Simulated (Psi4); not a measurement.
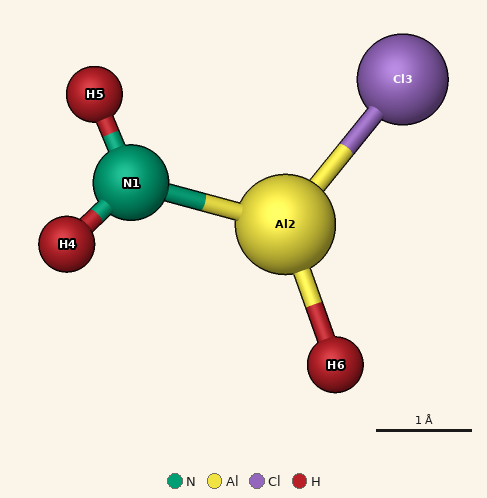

*The structure (ball-and-stick view, seen at a tilt; atoms are numbered from 1 in the order of the input). Sticks mark near contacts.*

Bond lengths as drawn: Al–Cl 2.10 Å, Al–H 1.57 Å, Al–N 1.76 Å and H–N 1.01 Å.

# Single-point calculation of AlNH₃Cl

The run: single-point calculation of AlNH₃Cl, SMILES [NH2][AlH][Cl]. Method and program: PBE/6-31G*, RKS (Psi4 1.11).

The geometry comes from this level: PBE0-D4/def2-TZVP.

**The program's output**
```
=> Loading Basis Set <=

    Name: 6-31G*
    Role: ORBITAL
    Keyword: BASIS

         ---------------------------------------------------------
                                   SCF
                              RKS Reference
                        1 Threads,   1525 MiB Core
         ---------------------------------------------------------

  ==> Geometry <==

    Molecular point group: c1
    Full point group: C1

    Geometry (in Angstrom), charge = 0, multiplicity = 1:

       Center              X                  Y                   Z               Mass
    ------------   -----------------  -----------------  -----------------  -----------------
         N           -1.292686606797     1.073873121957    -1.076060303398    14.003074004430
         AL          -0.183986606797     0.749173121957     0.246339696602    26.981538530000
         CL           0.751913393203    -1.128526878043     0.288339696602    34.968852682000
         H           -1.795886606797     1.937973121957    -1.196060303398     1.007825032230
         H           -1.514186606797     0.427873121957    -1.816160303398     1.007825032230
         H            0.107413393203     1.813373121957     1.363739696602     1.007825032230

  Running in c1 symmetry.

  Rotational constants: A =      0.76486  B =      0.12204  C =      0.10525 [cm^-1]
  Rotational constants: A =  22929.89467  B =   3658.81422  C =   3155.33278 [MHz]
  Nuclear repulsion =  128.961912815538909

  Charge       = 0
  Multiplicity = 1
  Electrons    = 40
  Nalpha       = 20
  Nbeta        = 20

  ==> Algorithm <==

  SCF Algorithm Type is DF.
  DIIS enabled.
  MOM disabled.
  Fractional occupation disabled.
  Guess Type is SAD.
  Energy threshold   = 1.00e-06
  Density threshold  = 1.00e-06
  Integral threshold = 1.00e-12

  ==> Primary Basis <==

  Basis Set: 6-31G*
    Blend: 6-31G*
    Number of shells: 28
    Number of basis functions: 59
    Number of Cartesian functions: 59
    Spherical Harmonics?: false
    Max angular momentum: 2

  ==> DFT Potential <==

   => LibXC <=

    Version 7.1.2

   => Composite Functional: PBE <=

    PBE GGA Exchange-Correlation Functional

    Deriv               =              1
    GGA                 =           TRUE
    Meta                =          FALSE

    Exchange Hybrid     =          FALSE
    MP2 Hybrid          =          FALSE

   => Exchange Functionals <=

    1.0000     XC_GGA_X_PBE

   => Correlation Functionals <=

    1.0000     XC_GGA_C_PBE

   => LibXC Density Thresholds  <==

    XC_GGA_C_PBE:  1.00E-12
    XC_GGA_X_PBE:  1.00E-15

   => Molecular Quadrature <=

    Radial Scheme          =       TREUTLER
    Pruning Scheme         =           NONE
    Nuclear Scheme         =       TREUTLER

    Blocking Scheme        =         OCTREE
    BS radius alpha        =              1
    Pruning alpha          =              1
    Radial Points          =             75
    Spherical Points       =            302
    Total Points           =         130364
    Total Blocks           =           1014
    Max Points             =            256
    Max Functions          =             58
    Weights Tolerance      =       1.00E-15

   => Loading Basis Set <=

    Name: (6-31G* AUX)
    Role: JKFIT
    Keyword: DF_BASIS_SCF

  ==> Integral Setup <==

  DFHelper Memory: AOs need 0.013 GiB; user supplied 0.935 GiB.
  SCF_SUBTYPE=INCORE selected. In-core MEM_DF algorithm will be used.
  Using in-core AOs.

  ==> MemDFJK: Density-Fitted J/K Matrices <==

    J tasked:                   Yes
    K tasked:                    No
    wK tasked:                   No
    Memory [MiB]:               957
    Algorithm:                 Core
    Schwarz Cutoff:           1E-12
    Mask sparsity (%):       1.3215
    Fitting Condition:        1E-10

   => Auxiliary Basis Set <=

  Basis Set: (6-31G* AUX)
    Blend: CC-PVDZ-JKFIT
    Number of shells: 123
    Number of basis functions: 416
    Number of Cartesian functions: 416
    Spherical Harmonics?: false
    Max angular momentum: 3

  Cached 100.0% of DFT collocation blocks in 0.183 [GiB].

  Minimum eigenvalue in the overlap matrix is 1.0135838164E-02.
  Reciprocal condition number of the overlap matrix is 1.7084900143E-03.
    Using symmetric orthogonalization.

  ==> Pre-Iterations <==

  SCF Guess: Superposition of Atomic Densities via on-the-fly atomic UHF (no occupation information).

   -------------------------
    Irrep   Nso     Nmo
   -------------------------
     A         59      59
   -------------------------
    Total      59      59
   -------------------------

  ==> Iterations <==

                           Total Energy        Delta E     RMS |[F,P]|

   @DF-RKS iter SAD:  -758.41564038907143   -7.58416e+02   0.00000e+00
   @DF-RKS iter   1:  -758.45600918859179   -4.03688e-02   1.57869e-02 ADIIS/DIIS
   @DF-RKS iter   2:  -756.73148727007526    1.72452e+00   2.87363e-02 ADIIS/DIIS
   @DF-RKS iter   3:  -758.81217128689480   -2.08068e+00   3.48931e-03 ADIIS/DIIS
   @DF-RKS iter   4:  -758.83950908077850   -2.73378e-02   1.87775e-03 ADIIS/DIIS
   @DF-RKS iter   5:  -758.84621388469918   -6.70480e-03   4.95499e-04 ADIIS/DIIS
   @DF-RKS iter   6:  -758.84680823337442   -5.94349e-04   1.21163e-04 ADIIS/DIIS
   @DF-RKS iter   7:  -758.84684201096093   -3.37776e-05   2.31557e-05 DIIS
   @DF-RKS iter   8:  -758.84684327831019   -1.26735e-06   4.07009e-06 DIIS
   @DF-RKS iter   9:  -758.84684332094662   -4.26364e-08   8.15769e-07 DIIS
  Energy and wave function converged.

  ==> Post-Iterations <==

   Electrons on quadrature grid:
      Ntotal   =   39.9999989534 ; deviation = -1.047e-06

    Orbital Energies [Eh]
    ---------------------

    Doubly Occupied:

       1A   -100.659349     2A    -55.407550     3A    -13.992572
       4A     -9.158582     5A     -6.979534     6A     -6.975219
       7A     -6.974477     8A     -3.948440     9A     -2.554833
      10A     -2.550692    11A     -2.547543    12A     -0.764218
      13A     -0.726904    14A     -0.442657    15A     -0.404998
      16A     -0.336309    17A     -0.299511    18A     -0.285888
      19A     -0.270346    20A     -0.227872

    Virtual:

      21A     -0.039260    22A     -0.019899    23A      0.014183
      24A      0.084142    25A      0.098762    26A      0.108768
      27A      0.138817    28A      0.160033    29A      0.210417
      30A      0.251618    31A      0.345411    32A      0.387643
      33A      0.457633    34A      0.472439    35A      0.474261
      36A      0.527125    37A      0.531690    38A      0.598752
      39A      0.650136    40A      0.710136    41A      0.777468
      42A      0.821691    43A      0.822626    44A      0.837257
      45A      0.851380    46A      0.890080    47A      0.902239
      48A      0.930465    49A      1.054298    50A      1.161534
      51A      1.227722    52A      1.605303    53A      1.773727
      54A      2.007423    55A      2.091985    56A      2.229111
      57A      2.323829    58A      3.564544    59A      4.178346

    Final Occupation by Irrep:
              A
    DOCC [    20 ]
    NA   [    20 ]
    NB   [    20 ]

  @DF-RKS Final Energy:  -758.84684332094662

   => Energetics <=

    Nuclear Repulsion Energy =            128.9619128155389092
    One-Electron Energy =               -1305.9203595674880489
    Two-Electron Energy =                 472.6795519628014972
    DFT Exchange-Correlation Energy =     -54.5679485317989119
    Empirical Dispersion Energy =           0.0000000000000000
    VV10 Nonlocal Energy =                  0.0000000000000000
    Total Energy =                       -758.8468433209466184

Computation Completed

Properties will be evaluated at   0.000000,   0.000000,   0.000000 [a0]

Properties computed using the SCF density matrix

 Multipole Moments:

 ------------------------------------------------------------------------------------
     Multipole            Electronic (a.u.)      Nuclear  (a.u.)        Total (a.u.)
 ------------------------------------------------------------------------------------

 L = 1.  Multiply by 2.5417464519 to convert [e a0] to [Debye]
 Dipole X            :          2.8461724           -3.5163349           -0.6701624
 Dipole Y            :         -3.6194173            4.2530646            0.6336474
 Dipole Z            :          1.5286915           -2.0346911           -0.5059995
 Magnitude           :                                                    1.0519801

 ------------------------------------------------------------------------------------

	total time  =          3 seconds =       0.05 minutes
```

**Standard output**
```
E = -758.846843321
```

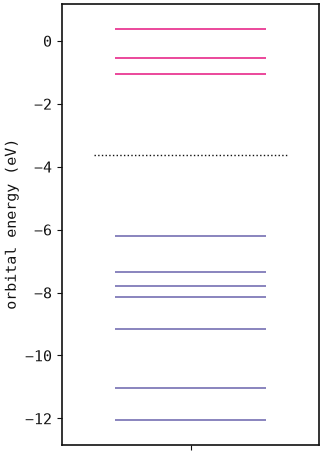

*Orbital energies near the frontier; the dotted line parts filled from empty levels, and levels within 0.02 eV of each other stand side by side.*

Highest filled −6.20 eV, lowest empty −1.07 eV, 5.13 eV apart.

This output came from the following input.

**Input file (run.py)**
```python
import psi4

psi4.set_memory(1600000000)
psi4.set_num_threads(1)
psi4.core.set_output_file('psi4.out', False)

molecule = psi4.geometry("""
N     -0.631100     0.250900    -0.718800
Al     0.477600    -0.073800     0.603600
Cl     1.413500    -1.951500     0.645600
H     -1.134300     1.115000    -0.838800
H     -0.852600    -0.395100    -1.458900
H      0.769000     0.990400     1.721000
symmetry c1
""")

psi4.set_options({
    'basis': '6-31G*',
    'scf_type': 'df',
    'guess': 'sad',
})

energy_value = psi4.energy("pbe")
print('E =', round(energy_value, 9))
```

Command:
```bash
python run.py
```

**Key numbers**

| quantity | value |
| --- | --- |
| outcome | converged |
| total energy | −758.846843 hartree |
| basis functions | 59 |
| HOMO | −6.20 eV |
| LUMO | −1.07 eV |
| dipole moment | 2.67 D |
| hardware | 1 thread of Intel Xeon (Sapphire Rapids), 16 GiB of memory available, shared host |
| wall time | 4.2 s |
| peak memory | 0.4 GiB |
